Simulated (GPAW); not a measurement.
# BaTiO3 (R3m): the Ti K absorption edge

Aim: the dependence of the Ti K near-edge features of BaTiO3 (R3m) on volume.

Calculated with GPAW 26.7.0; X-ray absorption from dipole matrix elements to empty bands, plane-wave PAW LDA.

## (1) Set-up

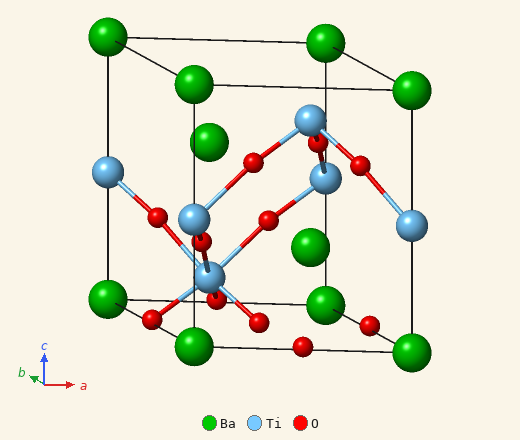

Start, viewed slightly off an axis; barium green, titanium blue, oxygen red. This picture shows the conventional cell, with its axes. Some periodic images of atoms are drawn too.

## (2) The field without a hole

The ground state comes first: it tells whether the system has a gap, which decides how the excited electron is treated.

The input, scf.py:

```python
import numpy as np
from ase import Atoms
from ase.parallel import parprint, paropen
from gpaw import GPAW, PW, FermiDirac, Mixer, MixerDif, setup_paths
from gpaw.test import gen
setup_paths.insert(0, '.')
gen('Ti', name='nch1s', xcname='LDA', corehole=(1, 0, 0), write_xml=True)
from gpaw.mpi import world
world.barrier()

atoms = Atoms('BaTiO3',
    cell=[[2.82736661, 1.63238087, 2.31839349],
     [-2.82736661, 1.63238087, 2.31839349],
     [0, -3.26476174, 2.31839349]],
    scaled_positions=[[0, 0, 0],
     [0.4845, 0.4845, 0.4845],
     [0.5086, 0.0175, 0.5086],
     [0.0175, 0.5086, 0.5086],
     [0.5086, 0.5086, 0.0175]],
    pbc=True)
atoms.calc = calc = GPAW(legacy_gpaw=True, mode=PW(500, force_complex_dtype=True), xc='LDA', setups={1: 'nch1s'},
    kpts={'size': (6, 6, 6), 'gamma': True}, occupations=FermiDirac(0.05),
    charge=0, mixer=Mixer(0.1, 5, 50), maxiter=150,
    convergence={'density': 0.0001, 'eigenstates': 1e-6}, txt='scf.txt')
energy = atoms.get_potential_energy() + calc.get_reference_energy()
ef = calc.get_fermi_level()
out = dict(energy=energy, fermi=ef, forces=atoms.get_forces().tolist())
parprint(f'all-electron energy {energy:.4f} eV, Fermi level {ef:.4f} eV')
ev = np.array([[calc.get_eigenvalues(k, s) for k in range(len(calc.get_ibz_k_points()))] for s in range(calc.get_number_of_spins())])
out['homo'], out['lumo'], out['counts'] = ev[ev < ef].max(), ev[ev > ef].min(), sorted(set((ev < ef).sum((0, 2)).tolist()))
out['filled'] = (ev[:, 0] < ef).sum(1).tolist()
import json
with paropen('out.json', 'w') as f:
    json.dump(out, f)
```

Run with:

```bash
> OMP_NUM_THREADS=1 mpirun -n 4 gpaw python scf.py
```

Numbers of over 12 decimals in the logs are rounded to 6 here.

Output:

```text
Input parameters:
  convergence: {density: 0.0001,
                eigenstates: 1e-06}
  kpts: {gamma: True,
         size: (6, 6, 6)}
  maxiter: 150
  mixer: {backend: pulay,
          beta: 0.1,
          method: separate,
          nmaxold: 5,
          weight: 50}
  mode: {ecut: 500.0,
         force_complex_dtype: True,
         name: pw}
  occupations: {fixmagmom: False,
                name: fermi-dirac,
                width: 0.05}
  setups: {1: nch1s}

Initialize ...

[... PAW data sets ...]

Reference energy: -250365.446810  # eV

Spin-paired calculation

[... convergence settings ...]
Symmetries present (total): 2
  [... symmetry matrices ...]

216 k-points: 6 x 6 x 6 Monkhorst-Pack grid + [1/12,1/12,1/12]
68 k-points in the irreducible part of the Brillouin zone
       k-points in crystal coordinates                weights
   0:     0.00000000    0.00000000    0.00000000          1/216
   1:     0.00000000    0.00000000    0.16666667          2/216
   2:     0.00000000    0.00000000    0.33333333          2/216
   3:     0.00000000    0.00000000    0.50000000          1/216
   4:     0.16666667   -0.16666667    0.00000000          2/216
   5:     0.16666667   -0.16666667    0.16666667          4/216
   6:     0.16666667   -0.16666667    0.33333333          4/216
   7:     0.16666667   -0.16666667    0.50000000          2/216
   8:     0.16666667    0.00000000   -0.33333333          4/216
   9:     0.16666667    0.00000000   -0.16666667          4/216
          ...
  67:     0.50000000    0.50000000    0.50000000          1/216

Wave functions: Plane wave expansion
  Cutoff energy: 500.000 eV
  Number of coefficients (min, max): 1614, 1647
  Pulay-stress correction: 0.000000 eV/Ang^3 (de/decut=0.000000)
  Using FFTW library
  Wavefunction extrapolation:
    Improved wavefunction reuse through dual PAW basis

Occupation numbers: Fermi-Dirac:
  width: 0.0500  # eV

Eigensolver
   Davidson(niter=2)

Densities:
  Coarse grid: 21*21*21 grid
  Fine grid: 42*42*42 grid
  Total Charge: 0.000000

Density mixing:
  Method: separate
  Backend: pulay
  Linear mixing parameter: 0.1
  old densities: 5
  Width of damping distribution: 1.1
  Damping of long wavelength oscillations: 50

[... Hamiltonian set-up ...]
Number of atoms: 5
Number of atomic orbitals: 30
Number of bands in calculation: 28
Number of valence electrons: 40
Bands to converge: occupied

... initialized

Initializing position-dependent things.

Density initialized from atomic densities
Creating initial wave functions:
  28 bands from LCAO basis set

           Ti
       O      O

           Ba

Atomic positions and initial magnetic moments

Positions:
   0 Ba     0.000000    0.000000    0.000000    ( 0.0000,  0.0000,  0.0000)
   1 Ti    -0.000000   -0.000000    3.369785    ( 0.0000,  0.0000,  0.0000)
   2 O      1.388520   -0.801662    2.398842    ( 0.0000,  0.0000,  0.0000)
   3 O     -1.388520   -0.801662    2.398842    ( 0.0000,  0.0000,  0.0000)
   4 O     -0.000000    1.603324    2.398842    ( 0.0000,  0.0000,  0.0000)

Unit cell:
           periodic     x           y           z      points  spacing
  1. axis:    yes    2.827367    1.632381    2.318393    21     0.1907
  2. axis:    yes   -2.827367    1.632381    2.318393    21     0.1907
  3. axis:    yes    0.000000   -3.264762    2.318393    21     0.1907

  Lengths:   4.004200   4.004200   4.004200
  Angles:   89.837000  89.837000  89.837000

Effective grid spacing dv^(1/3) = 0.1907

iter:   1   -47.233862
iter:   2   -44.343048   -0.85  -0.96
iter:   3   -42.578756   -1.00  -1.10
iter:   4   -42.552264   -2.26  -1.45
iter:   5   -42.570346   -2.08  -1.46
iter:   6   -42.592199   -1.75  -1.79
iter:   7   -42.458096   -2.13  -1.78
iter:   8   -42.439790   -3.56  -2.22
iter:   9   -42.439282c  -3.50  -2.79
iter:  10   -42.439478c  -4.35  -2.93
iter:  11   -42.438800c  -4.24  -2.88
iter:  12   -42.438727c  -5.68  -3.42
iter:  13   -42.438723c  -6.82c -3.71
iter:  14   -42.438720c  -6.84c -3.77
iter:  15   -42.438718c  -6.68c -3.86
iter:  16   -42.438718c  -7.67c -4.19c

Converged after 16 iterations.

Dipole moment: (-0.000000, 0.000001, -4.350479) |e|*Ang

Energy contributions relative to reference atoms: (reference = -250365.446810)

Kinetic:        +33.038414
Potential:      -34.515764
External:        +0.000000
XC:             -41.118042
Entropy (-ST):   -0.000000
Local:           +0.156674
SIC:             +0.000000
--------------------------
Free energy:    -42.438718
Extrapolated:   -42.438718

Showing only first 2 kpts
 Kpt  Band  Eigenvalues  Occupancy
  0    18      6.84830    2.00000
  0    19      6.84830    2.00000
  0    20      9.56457    0.00000
  0    21      9.56462    0.00000

  1    18      6.73378    2.00000
  1    19      6.74784    2.00000
  1    20      9.61553    0.00000
  1    21      9.95285    0.00000

Fermi level: 8.49650

Gap: 2.335 eV
Transition (v -> c):
  (s=0, k=67, n=19, [0.50, 0.50, 0.50]) -> (s=0, k=0, n=20, [0.00, 0.00, 0.00])
Direct/indirect transitions are different
Direct gap: 2.716 eV
Transition at: (s=0, k=0, n=19, [0.00, 0.00, 0.00])

Forces in eV/Ang:
  0 Ba    0.00000   -0.00000   -0.15700
  1 Ti    0.00000    0.00000    0.09271
  2 O     0.04147   -0.02393    0.03335
  3 O    -0.04147   -0.02393    0.03335
  4 O     0.00000    0.04765    0.03317
Scalar-relativistic atomic LDA calculation for Ti (Titanium, Z=22)
Core hole in 1s state (1s occupation: 2.0)
600 radial gridpoints.
|------------------------------------------------|
|------------------------------------------------|
[... the atom generator's iteration count ...]

Energy contributions:
-------------------------
Kinetic:     +858.169401
XC:           -40.035523
Potential:  -1669.760805
-------------------------
Total:       -851.626927

state      eigenvalue         ekin         rmax
-----------------------------------------------
1s^2.0 :  -178.412898   235.142209        0.046
2s^2.0 :   -19.674824    40.676506        0.270
2p^6.0 :   -16.315972    39.591103        0.219
3s^2.0 :    -2.287902     8.427789        0.869
3p^6.0 :    -1.425558     7.161594        0.900
3d^2.0 :    -0.164024     3.704740        0.977
4s^2.0 :    -0.168799     0.875365        2.882
4p^0.0 :    -0.056429     0.465286        3.811
-----------------------------------------------
(units: Bohr and Hartree)

Generating PAW setup
Kinetic energy of the core from tauc = 793.509929
Cutoffs:
rc(s)=2.400
rc(p)=2.000
rc(d)=2.000
rc(vbar)=1.800
rc(comp)=2.300
rc(nct)=2.400

Kinetic energy of the core states: 789.184048
Charge: 0.0
Core electrons: 10.0
Valence electrons: 12.0
Pseudo-core charge: 0.000001
Shape function alpha=1.890
Pseudo-electron charge 6.382666
state    eigenvalue         norm
--------------------------------
3s(2) :    -2.287902     0.302066
4s(2) :    -0.168799     0.990650
3p(6) :    -1.425558     0.436626
4p(0) :    -0.056429     0.981035
3d(2) :    -0.164024     0.588737
*d    :     0.835976
--------------------------------

Diagonalizing with gridspacing h=0.050

state   all-electron     PAW
-------------------------------
3s:      -2.287902    -2.288205
3p:      -1.425558    -1.426242
3d:      -0.164024    -0.164519
*f:                    0.065395
-------------------------------
all-electron energy -250407.8855 eV, Fermi level 8.4965 eV
```

The job ended after 13 s (4 MPI ranks of AMD EPYC 9R14 (Zen 4), shared host; peak memory 0.21 GiB; 51 s of CPU time).

The mesh shows a gap of 2.33 eV, so the hole is first treated in a charged cell, without the excited electron.

## (3) Supercell without a hole, the energy reference

The photon energy needs a difference of total energies, so the cell and mesh of the coming hole run are first run without a hole.

Edit scf.py of step 2 so:

```diff
@@ -10,14 +10,19 @@
 
-atoms = Atoms('BaTiO3',
-    cell=[[2.82736661, 1.63238087, 2.31839349],
-     [-2.82736661, 1.63238087, 2.31839349],
-     [0, -3.26476174, 2.31839349]],
+atoms = Atoms('Ba2Ti2O6',
+    cell=[[-2.82736661, 4.89714262, 0],
+     [2.82736661, 4.89714262, 0],
+     [0, -3.26476174, -4.63678699]],
     scaled_positions=[[0, 0, 0],
-     [0.4845, 0.4845, 0.4845],
-     [0.5086, 0.0175, 0.5086],
-     [0.0175, 0.5086, 0.5086],
-     [0.5086, 0.5086, 0.0175]],
+     [0.5, 0.5, 0.5],
+     [0.75775, 0.75775, 0.27325],
+     [0.25775, 0.25775, 0.77325],
+     [0.50015, 0.99125, 0.48265],
+     [0.00015, 0.49125, 0.98265],
+     [0.99125, 0.50015, 0.48265],
+     [0.49125, 0.00015, 0.98265],
+     [0.99125, 0.99125, 0.48265],
+     [0.49125, 0.49125, 0.98265]],
     pbc=True)
-atoms.calc = calc = GPAW(legacy_gpaw=True, mode=PW(500, force_complex_dtype=True), xc='LDA', setups={1: 'nch1s'},
-    kpts={'size': (6, 6, 6), 'gamma': True}, occupations=FermiDirac(0.05),
+atoms.calc = calc = GPAW(legacy_gpaw=True, mode=PW(500, force_complex_dtype=True), xc='LDA', setups={2: 'nch1s'},
+    kpts={'size': (4, 4, 4), 'gamma': True}, occupations=FermiDirac(0.02),
     charge=0, mixer=Mixer(0.1, 5, 50), maxiter=150,
```

Output:

```text
Input parameters:
  convergence: {density: 0.0001,
                eigenstates: 1e-06}
  kpts: {gamma: True,
         size: (4, 4, 4)}
  maxiter: 150
  mixer: {backend: pulay,
          beta: 0.1,
          method: separate,
          nmaxold: 5,
          weight: 50}
  mode: {ecut: 500.0,
         force_complex_dtype: True,
         name: pw}
  occupations: {fixmagmom: False,
                name: fermi-dirac,
[...]
4s(2) :    -0.168799     0.990650
3p(6) :    -1.425558     0.436626
4p(0) :    -0.056429     0.981035
3d(2) :    -0.164024     0.588737
*d    :     0.835976
--------------------------------

Diagonalizing with gridspacing h=0.050

state   all-electron     PAW
-------------------------------
3s:      -2.287902    -2.288205
3p:      -1.425558    -1.426242
3d:      -0.164024    -0.164519
*f:                    0.065395
-------------------------------
all-electron energy -500815.7755 eV, Fermi level 8.0247 eV
[key lines of the parts left out:]
Converged after 15 iterations.
Dipole moment: (0.000000, 0.366851, -10.298100) |e|*Ang
Free energy:    -84.881849
Fermi level: 8.02468
```

Elapsed: 21 s, on 4 MPI ranks; peak memory 0.27 GiB; 82 s of CPU time.

Reference energy: -500815.775 eV with the cores included.

(Continued in part 2 of 4.)

[Banner, clock and machine lines of the logs are left out without a mark of their own.]

[Logs are printed without paths, hosts, clocks, repeated set-up lines and the standing remarks that a program may print on its own settings, such as how far it seeks lower states.]

[Hosts, paths, dates, database ids (printed as entryN), source tags and the programs' standing remarks are cut or masked in the printed files.]

[Lists of maxima count a maximum above −3 eV only where it reaches 4 % of the highest in the window and stands out from its surroundings by 2 % of it (1.5 % where it reaches 55 %); shoulders and weaker maxima are passed over, and of the rest the first, up to two pre-edge ones and the few strongest are named.]
